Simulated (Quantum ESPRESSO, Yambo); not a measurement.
# Quasiparticle gap of WSeS (2H monolayer (Janus)) in Yambo, part 3 of 3

Wanted: ground state, empty states, screening and self-energy for WSeS (2H monolayer (Janus)).

Quantum ESPRESSO 7.5 and Yambo 5.3.0; PBE and many-body steps on it, plane waves. Known limits of the many-body steps: not at the basis limit; exchange with frozen shells missing; no spin-orbit coupling.

So far. Step 3 (Bands along the symmetry lines): The gap is 1.695 eV, as in the run before at this level. Step 4 (Empty states on the mesh, 9×9×1 mesh, 86 bands): On this mesh the gap is 1.695 eV.

## (6) Screening and self-energy, 9×9×1 mesh, 86 bands, screening to 129.3 eV

G0W0 replaces the xc potential by the self-energy, built once from these orbitals. Only a window of levels is corrected, while the sums run over the empty bands that the input names.

This step: G0W0 on PBE, plane waves, norm-conserving pseudopotentials.

Contents of gw1.in:

```
HF_and_locXC
gw0
dyson
ppa
em1d
rim_cut
rim_w
RandQpts= 3000000
RandGvec= 100 RL
CUTGeo= "slab z"
RandGvecW= 9 RL
EXXRLvcs= 78 Ry
VXCRLvcs= 312 Ry
Chimod= "HARTREE"
% BndsRnXp
 1 | 86 |
%
NGsBlkXp= 9.5 Ry
% LongDrXp
 1 | 1 | 0 |
%
% GbndRnge
 1 | 86 |
%
DysSolver= "n"
ExtendOut
PPAPntXp= 27.21138 eV
% QPkrange
 1 | 12 | 15 | 22 |
%
```

Launch:

```bash
> OMP_NUM_THREADS=1 mpirun -n 4 yambo -F gw1.in -J gw1 -C gw1 > gw1.log
```

The program printed:

```text
 Yambo, version 5.3.0

 [02] CORE Variables Setup
 =========================

  [... cell, symmetries and grids as in the set-up ...]

  [02.05] Energies & Occupations
  ==============================

  [X] === General ===
  [X] Electronic Temperature                        :  0.000000  0.000000 [eV K]
  [X] Bosonic    Temperature                        :  0.000000  0.000000 [eV K]
  [X] Finite Temperature mode                       : no
  [X] El. density                                   :  0.24556E+24 [cm-3]
  [X] Fermi Level                                   :  1.401329 [eV]

  [X] === Gaps and Widths ===
  [X] Conduction Band Min                           :  1.694716 [eV]
  [X] Valence Band Max                              :  0.000000 [eV]
  [X] Filled Bands                                  :  18
  [X] Empty Bands                                   :   19   86
  [X] Direct Gap                                    :  1.694716 [eV]
  [X] Direct Gap localized at k                     :  12
  [X] Indirect Gap                                  :  1.694716 [eV]
  [X] Indirect Gap between kpts                     :  12  12
  [X] Last valence band width                       :  1.114604 [eV]
  [X] 1st conduction band width                     :  1.200854 [eV]

 [03] Transferred momenta grid and indexing
 ==========================================

 IBZ Q-points                                      :  12
 BZ  Q-points                                      :   81

 K/Q-points units:
 rlu = crystal or reduced units; cc = cartesian coordinates; iku = interal k-units

 Q [ 1]         [rlu]:  0.000000  0.000000  0.000000
 Q [ 2]         [rlu]:  0.16272E-16  0.11111       0.0000
 Q [ 3]         [rlu]:  0.32544E-16  0.22222       0.0000
 Q [ 4]         [rlu]:  0.48816E-16  0.33333       0.0000
 Q [ 5]         [rlu]:  0.65088E-16  0.44444       0.0000
 Q [ 6]         [rlu]:  0.111111  0.111111  0.000000
 Q [ 7]         [rlu]:  0.111111  0.222222  0.000000
 Q [ 8]         [rlu]:  0.111111  0.333333  0.000000
 Q [ 9]         [rlu]:  0.111111  0.444444  0.000000
 Q [10]         [rlu]:  0.222222  0.222222  0.000000
 Q [11]         [rlu]:  0.222222  0.333333  0.000000
 Q [12]         [rlu]:  0.333333  0.333333  0.000000

 [04] Coloumb potential Random Integration (RIM)
 ===============================================

 Performing RIM of v_slab

  [04.01] RIM initialization
  ==========================

  * Diagonal components only detected *

  8 x (sBL volume)        :  0.024763 [a.u.]
  sBZ random points       :  3000000
  Points outside the sBZ  :  24000829
  RL volume               :  0.250725 [a.u.]
  Integrated volume       :  0.250716 [a.u.]

  [04.02] RIM integrals
  =====================

  Gamma point sphere radius             :  0.030794 [a.u.]
  Points outside the sphere             :  2398884
  [Int_sBZ(q=0) 1/q^2]*(Vol_sBZ)^(-1/3) =:  7.356624
                                 should be <:  7.795600

  Summary of Coulomb integrals for non-metallic bands |Q|[au] RIM/Bare

  Q [1] 0.100000E-4 0.943689 * Q [2] 0.131148 0.942781
  Q [6] 0.227154 1.006085 * Q [3] 0.262295 1.011616
  Q [7] 0.346984 1.013797 * Q [4] 0.393443 1.012521
  Q [10] 0.454309 1.010509 * Q [8] 0.472860 1.009889
  Q [5] 0.524591 1.008335 * Q [11] 0.571659 1.007178
  Q [9] 0.600994 1.006531 * Q [12] 0.681463 1.005144
  Non-periodic chartesian directions : none
  Optical renormalization            :  30.23562 [au]
  Polarizability dimension           : length

 [05] Coloumb potential CutOffslab
 =================================

 Cut directionsZ
 Slab Cutoff:Z
 Symmetry test passed : yes

 [06] Dipoles
 ============

  [06.01] Setup: observables and procedures
  =========================================

  [WARNING] [x,Vnl] slows the Dipoles computation. To neglect it rename the ns.kb_pp file

 [07] Dynamic Dielectric Matrix (PPA)
 ====================================

 [WR./gw1//ndb.pp]---------------------------------------------------------------
  Brillouin Zone Q/K grids (IBZ/BZ)                :   12   81   12   81
  RL vectors                                       :  14311 [WF]
  Coulomb cutoff potential                         : slab z
  Electronic Temperature                           :  0.000000 [K]
  Bosonic    Temperature                           :  0.000000 [K]
  PPA    diel. fun.  energies                      : Perdew, Burke & Ernzerhof(X)+Perdew, Burke & Ernzerhof(C)
  wavefunctions                                    : Perdew, Burke & Ernzerhof(X)+Perdew, Burke & Ernzerhof(C)
  Global Gauge                                     : length
  X matrix size                                    :   553
  X band range                                     :    1   86
  X e/h energy range                               : -1.000000 -1.000000 [eV]
  X Time ordering                                  : R
  X Hxc Kernel                                     : HARTREE
  X Drude frequency                                :  0.000000  0.000000
  X poles                                          :  100.0000 [o/o]
  RL vectors in the sum                            :  14311
  [r,Vnl] included                                 : yes
  Field direction                                  :  0.707107E-5  0.707107E-5   0.00000
  BZ energy Double Grid                            : no
  BZ energy DbGd points                            : 0
  BZ Q point size factor                           : -1.000000
  X Optical Averaged directions                    : none

 [08] Local Exchange-Correlation + Non-Local Fock
 ================================================

 [VXC] Plane waves :   92101
 [EXS] Plane waves :  11551

 QP @ state[ 1 ] K range:   1  12
 QP @ state[ 1 ] b range:  15  22

 [xc] Functional : Perdew, Burke & Ernzerhof(X)+Perdew, Burke & Ernzerhof(C)
 [xc] LIBXC used to calculate xc functional
  PP Number of Atomic Species                      :  3
  NLCC RL compoments                               :   92101
  PP Number of Atomic Species                      :  3
  NLCC RL compoments                               :   92101

 [xc] E_xc :  -21.65879 [Ha]
      E_xc :  -43.31758 [Ry]

  Local XC kind (lXC) : Perdew, Burke & Ernzerhof(X)+Perdew, Burke & Ernzerhof(C)
  Non-Local XC kind (nlXC) : Hartree-Fock

  Corrections @ K [1] :  [eV]
 <15|nlXC|15> = -16.10940  0.35267E-17 <15|lXC|15> = -12.49014  0.000000
 <16|nlXC|16> = -17.56133  0.24529E-17 <16|lXC|16> = -15.71264  0.000000
 <17|nlXC|17> = -17.56134 -0.15074E-16 <17|lXC|17> = -15.71264  0.37763E-15
 <18|nlXC|18> = -15.27474 -0.38146E-17 <18|lXC|18> = -14.39151  0.18882E-15
 <19|nlXC|19> = -10.71163  0.12442E-17 <19|lXC|19> = -15.18025  0.18882E-15
 <20|nlXC|20> = -10.71163  0.14295E-17 <20|lXC|20> = -15.18025 -0.47204E-15
 <21|nlXC|21> = -12.11636  0.19211E-17 <21|lXC|21> = -15.57041  0.000000
 <22|nlXC|22> = -12.11636  0.81343E-18 <22|lXC|22> = -15.57041 -0.94408E-16

  Corrections @ K [2] :  [eV]
 <15|nlXC|15> = -16.88130 -0.12386E-16 <15|lXC|15> = -13.60563 -0.70806E-16
 <16|nlXC|16> = -17.62962  0.60582E-17 <16|lXC|16> = -15.56666  0.18882E-15
[...]
Corrections @ K [3] :  [eV]
[...]
Corrections @ K [4] :  [eV]
[...]
Corrections @ K [5] :  [eV]
[...]
[... 6 further k-points ...]
  Corrections @ K [12] :  [eV]
[...]
<18|nlXC|18> = -15.63498  0.14573E-17 <18|lXC|18> = -15.15088 -0.94408E-16
 <19|nlXC|19> = -12.05567  0.38247E-18 <19|lXC|19> = -16.23513 -0.47204E-15
 <20|nlXC|20> = -9.551623 -0.82493E-18 <20|lXC|20> = -14.34941 -0.94408E-16
 <21|nlXC|21> = -11.17291  0.46204E-18 <21|lXC|21> = -16.36733 -0.94408E-16
 <22|nlXC|22> = -10.96398 -0.14937E-18 <22|lXC|22> = -16.87660  0.94408E-16

  [08.01] Hartree-Fock occupations report
  =======================================

  [Hartree-Fock] === General ===
  [Hartree-Fock] Electronic Temperature             :  0.000000  0.000000 [eV K]
  [Hartree-Fock] Bosonic    Temperature             :  0.000000  0.000000 [eV K]
  [Hartree-Fock] Finite Temperature mode            : no
  [Hartree-Fock] El. density                        :  0.24556E+24 [cm-3]
  [Hartree-Fock] Fermi Level                        :  1.401329 [eV]

  [Hartree-Fock] === Gaps and Widths ===
  [Hartree-Fock] Conduction Band Min                :  5.756480 [eV]
  [Hartree-Fock] Valence Band Max                   : -0.484106 [eV]
  [Hartree-Fock] Filled Bands                       :  18
  [Hartree-Fock] Empty Bands                        :   19   86
  [Hartree-Fock] Direct Gap                         :  6.358280 [eV]
  [Hartree-Fock] Direct Gap localized at k          :  12
  [Hartree-Fock] Indirect Gap                       :  6.240586 [eV]
  [Hartree-Fock] Indirect Gap between kpts          :  12   6
  [Hartree-Fock] Last valence band width            :  2.133644 [eV]
  [Hartree-Fock] 1st conduction band width          :  1.991432 [eV]

 [09] Dyson equation: Newton solver
 ==================================

  [09.01] RIM-W interpolation
  ===========================

  [WARNING] RIM-W works only for 2D semiconductors with slab cutoff
  Found compatible q grid: 2D
  q_min[ 1 ]:  0.11111      0.14395E-11   0.0000     [rlu]
   0.111111  0.055556  0.000000 [iku]
  q_min[ 2 ]:  0.16272E-16  0.11111       0.0000     [rlu]
   0.39444E-11  0.11111       0.0000     [iku]
  G-vectors :   9
  G-vectors loaded:   61
  Number of interpolated frequencies:  2

  Evaluating coefficients q = 0
  Evaluating coefficients q = 0

  [09.02] RIM-W integrals
  =======================

  8 x (sBL volume)        :  0.024763 [a.u.]
  sBZ random points       :  3000000
  Points outside the sBZ  :  24000829
  RL volume               :  0.250725 [a.u.]
  Integrated volume       :  0.250716 [a.u.]

  [09.03] RIM integrals
  =====================

  Comparison between head Wc = W - v averages: < Wc > [au] RIM-W/RIM

   < -Wc [Q = 1] > 0.281824E-1 0.418626E-4 * < -Wc [Q = 2] > 0.005301 0.005187
   < -Wc [Q = 3] > 0.001113 0.001097 * < -Wc [Q = 4] > 0.404390E-3 0.400920E-3
   < -Wc [Q = 5] > 0.190510E-3 0.189456E-3 * < -Wc [Q = 6] > 0.001573 0.001546
   < -Wc [Q = 7] > 0.557144E-3 0.551672E-3 * < -Wc [Q = 8] > 0.251234E-3 0.249748E-3
   < -Wc [Q = 9] > 0.132161E-3 0.131617E-3 * < -Wc [Q = 10] > 0.279449E-3 0.277769E-3
   < -Wc [Q = 11] > 0.151975E-3 0.151371E-3 * < -Wc [Q = 12] > 0.937492E-4 0.934803E-4

  Comparison between head Wc = W - v averages: < Wc > [au] RIM-W/RIM

   < -Wc [G = 1,G`=0] > 0.281824E-1 0.418626E-4 * < -Wc [G = 2,G`=0] >-0.001316 0.000000
   < -Wc [G = 3,G`=0] >-0.001316 0.000000 * < -Wc [G = 4,G`=0] >-0.103804E-4  0.00000
   < -Wc [G = 5,G`=0] >-0.103808E-4  0.00000 * < -Wc [G = 6,G`=0] > 0.102177E-3  0.00000
   < -Wc [G = 7,G`=0] > 0.102177E-3  0.00000 * < -Wc [G = 8,G`=0] >-0.118003E-4  0.00000
   < -Wc [G = 9,G`=0] >-0.118002E-4  0.00000

 [10] G0W0 (W PPA)
 =================

 [  GW  ] Bands range     :    1   86
 [GW/PPA] G damping       :  0.100000 [eV]

 QP @ state[ 1 ] K range:   1  12
 QP @ state[ 1 ] b range:  15  22

  Sc/G bands                                       :    1   86
  Sc/G damping                                     :  0.100000 ev
  Sc bands terminator                              : no
  Sx RL components                                 :  11551

  QP @ state[ 1 ] K range                          :   1  12
  QP @ state[ 1 ] b range                          :  15  22
  GF energies kind                                 : Perdew, Burke & Ernzerhof(X)+Perdew, Burke & Ernzerhof(C)
  GF WF`s kind                                     : Perdew, Burke & Ernzerhof(X)+Perdew, Burke & Ernzerhof(C)
  Xs energies kind                                 : Perdew, Burke & Ernzerhof(X)+Perdew, Burke & Ernzerhof(C)
  Xs WF`s kind                                     : Perdew, Burke & Ernzerhof(X)+Perdew, Burke & Ernzerhof(C)

 [14] Game Over & Game summary
```

Numbers from this step:

```yaml
g0w0_gap_on_the_mesh: 2.653 eV
starting_gap_on_the_mesh: 1.695 eV
k_of_the_valence_top: 0.3333, 0.3333, 0
k_of_the_conduction_bottom: 0.1111, 0.2222, 0
least_direct_g0w0_gap_on_the_computed_points: 2.778 eV
z_at_the_valence_top: 0.7641
z_at_the_conduction_bottom: 0.7686
```

The gap on the mesh goes from 1.69 eV to 2.65 eV, a correction of +0.96 eV.

Limits: finite bands, cutoff and mesh; exchange with frozen shells missing; no spin-orbit coupling. v1 is the top filled band, c1 the lowest empty one. The levels before and after the correction (eV, zero at the valence-band top of each column):

|  | conduction bottom | valence top |
| --- | --- | --- |
| Kohn-Sham | 1.69 | 0.00 |
| G0W0 | 2.65 | 0.00 |

|  | level | energy (eV) |
| --- | --- | --- |
| Kohn-Sham | (0.111 0.222 0) v3 | -1.941 |
| Kohn-Sham | (0.111 0.222 0) v2 | -1.521 |
| Kohn-Sham | (0.111 0.222 0) v1 | -0.759 |
| Kohn-Sham | (0.111 0.222 0) c1 | 1.891 |
| Kohn-Sham | (0.111 0.222 0) c2 | 2.557 |
| Kohn-Sham | (0.111 0.222 0) c3 | 3.006 |
| Kohn-Sham | (0.333 0.333 0) v3 | -3.238 |
| Kohn-Sham | (0.333 0.333 0) v2 | -2.305 |
| Kohn-Sham | (0.333 0.333 0) v1 | 0.000 |
| Kohn-Sham | (0.333 0.333 0) c1 | 1.695 |
| Kohn-Sham | (0.333 0.333 0) c2 | 3.099 |
| Kohn-Sham | (0.333 0.333 0) c3 | 3.738 |
| G0W0 | (0.111 0.222 0) v3 | -2.487 |
| G0W0 | (0.111 0.222 0) v2 | -2.321 |
| G0W0 | (0.111 0.222 0) v1 | -0.880 |
| G0W0 | (0.111 0.222 0) c1 | 2.653 |
| G0W0 | (0.111 0.222 0) c2 | 3.526 |
| G0W0 | (0.111 0.222 0) c3 | 4.018 |
| G0W0 | (0.333 0.333 0) v3 | -4.100 |
| G0W0 | (0.333 0.333 0) v2 | -3.009 |
| G0W0 | (0.333 0.333 0) v1 | 0.000 |
| G0W0 | (0.333 0.333 0) c1 | 2.778 |
| G0W0 | (0.333 0.333 0) c2 | 4.069 |
| G0W0 | (0.333 0.333 0) c3 | 4.757 |

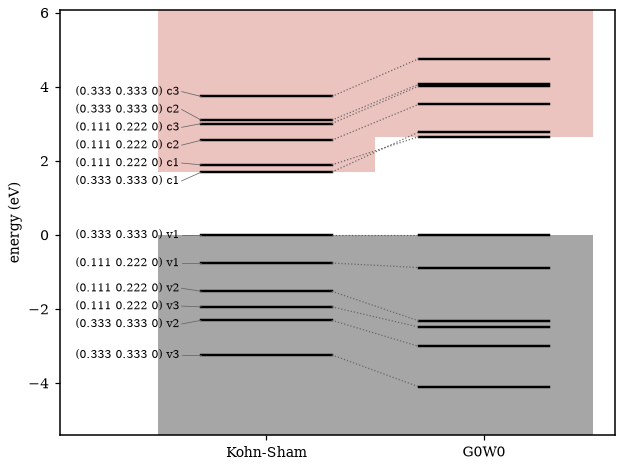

Levels before and after the correction. Shaded: valence and conduction bands.

## (7) Where the time went

Times are wall times on the hardware named with each run, good to a factor of about two.

| step | time | memory (GiB) |
| --- | --- | --- |
| ground state | 34 s | 0.58 |
| bands along the symmetry lines | 13 s | 0.41 |
| empty states on the mesh | 33 s | 0.65 |

## (8) Outcome

| Quantity | Value |
| --- | --- |
| PBE gap | 1.69 eV, direct |
| G0W0 gap on the mesh | 2.65 eV |
| GW settings | 9×9×1 mesh, 86 bands, screening to 129.3 eV, Godby-Needs plasmon pole |
| known limits | not at the basis limit; exchange with frozen shells missing; no spin-orbit coupling |

What this shows: G0W0 moves the gap on the mesh from 1.69 eV to 2.65 eV (+0.96 eV), with Z of 0.76 and 0.77 at the edges. G0W0 makes the gap indirect: the least direct gap computed is 2.78 eV. The dearest step here is «screening and self-energy». Against experiment, by G0W0@PBE: the direct gap of 2.78 eV lies +0.94 eV from the measured 1.84 eV (exciton, 300 K, 2024). An exciton line or allowed optical edge lies below the quasiparticle gap by the binding energy; a forbidden edge can push the onset above it. The computed sheet is free-standing; a substrate or cover screens it further and lowers both gap and binding, while the exciton line moves little. The calculation has static nuclei and no excitons; a measured gap holds zero-point and thermal motion, which mostly lowers it. A miss this large is more than these effects usually give: the weak screening of a free sheet binds excitons tightly, and optical edges lie far under the quasiparticle gap. With atoms this heavy the missing spin-orbit coupling can matter too. Bands and cutoff are finite, so the gap is not at the basis limit. The miss can reach some tenths of an eV and take either sign; the mesh is an error of its own. The norm-conserving file of at least one element keeps a d shell over frozen s and p shells of the same row. Exchange with those shells is missing from the self-energy, an error of 0.3 to 0.9 eV in cases checked, whose sign depends on which edge lies on those atoms.

[Paths, hosts, dates, memory and timing lines, banners, echoed tables and standing remarks are left out of the program output.]

[Logs are printed without paths, hosts, clocks, repeated set-up lines and the standing remarks that a program may print on its own settings, such as how far it seeks lower states.]

[Runs of the session that timed out or met a known fault of the program may be left out.]

[Hosts, paths, dates, database ids (printed as entryN), source tags and the programs' standing remarks are cut or masked in the printed files.]
